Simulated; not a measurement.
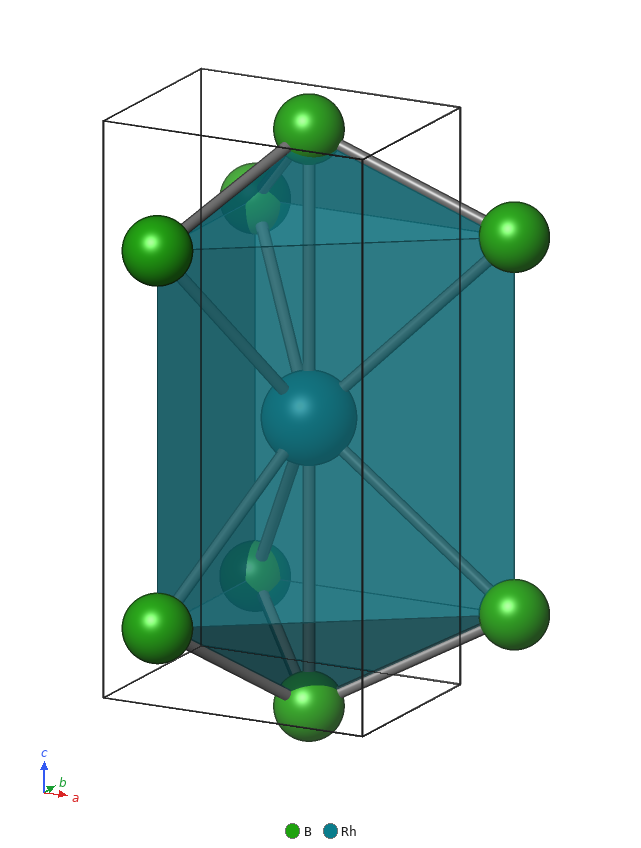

Crystal structure, polyhedral style, seen slightly off an axis. Thin lines show the conventional unit cell, with boundary atoms drawn in all their periodic places. Some atoms of the next cells are drawn as well.

B3Rh, space group P-6m2 (No. 187), a = 2.908 Å, b = 2.908 Å, c = 4.597 Å, α = 90.00°, β = 90.00°, γ = 120.00°. Origin of the cell: a structure type filled with these elements by a generator (whether the compound takes this form wasn't checked). Earlier steps of the study may have refined or changed the cell and positions. A calculation with the program used it as input.

This one geometry was computed with an electronic-structure code (DFT, plane waves, PAW) at three levels of theory: LDA, r2SCAN and PBE.

**Which level gives the highest pressure at this volume, and what does that say about its equilibrium volume?**

Highest: PBE (0.0 GPa), which points to the largest equilibrium volume. Lowest, with the smallest volume: LDA (-11.7 GPa). Levels within 0.5 GPa of each other can't be told apart.

**How does the band gap change with the level of theory?**

All levels give a metal.

**Collect the results in a table.**

| level | cutoff (eV) | k-mesh of the run's cell | gap (eV) | pressure (GPa) |
| --- | --- | --- | --- | --- |
| LDA | 420 | 18×18×10 | metal | -11.7 |
| r2SCAN | 500 | 18×18×10 | metal | -2.8 |
| PBE | 420 | 18×18×10 | metal | 0.0 |

Gaps are taken on the k-mesh, the band path or extra points of each run.

Wall time of the runs with 4 atoms in the input: PBE single point, 63 s; LDA single point, 64 s; r2SCAN single point, 99 s. They ran on one thread of Arm Neoverse V2. Launch command: `dft run input.yaml --threads 1 --pin off --max-ram 3072MiB --backend cpu --events-out ev --progress --plain --runs-dir out`. The times give a sense of scale, and aren't a controlled comparison. The hosts were shared, and the program was a development build.
